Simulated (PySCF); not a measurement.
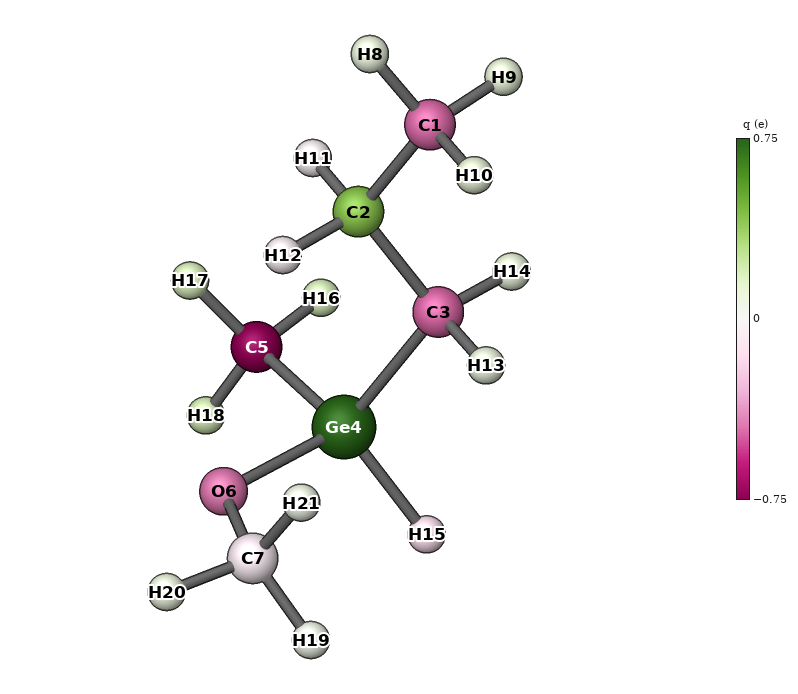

Atoms are coloured by their ESP-fitted charges. The computed structure is the end point of a PBE0-D3(BJ)/def2-SVP optimisation. No frequency run is at hand to confirm it as a minimum. Properties computed with PBE0/pcSseg-1, gas phase (PySCF 2.14.0).

Give the ESP-fitted charges atom by atom.

```csv
atom,value (e)
C1,−0.47
C2,0.42
C3,−0.47
Ge4,0.73
C5,−0.74
O6,−0.45
C7,−0.07
H8,0.09
H9,0.10
H10,0.11
H11,−0.04
H12,−0.05
H13,0.09
H14,0.10
H15,−0.14
H16,0.18
H17,0.18
H18,0.20
H19,0.05
H20,0.09
H21,0.06
```

Run time: the PBE0/pcSseg-1 NMR shielding run behind this (21 atoms in its input) needed 76 s on one thread of Intel Xeon Platinum 8259CL, with a peak memory of 0.94 GiB. The host was shared with other jobs.
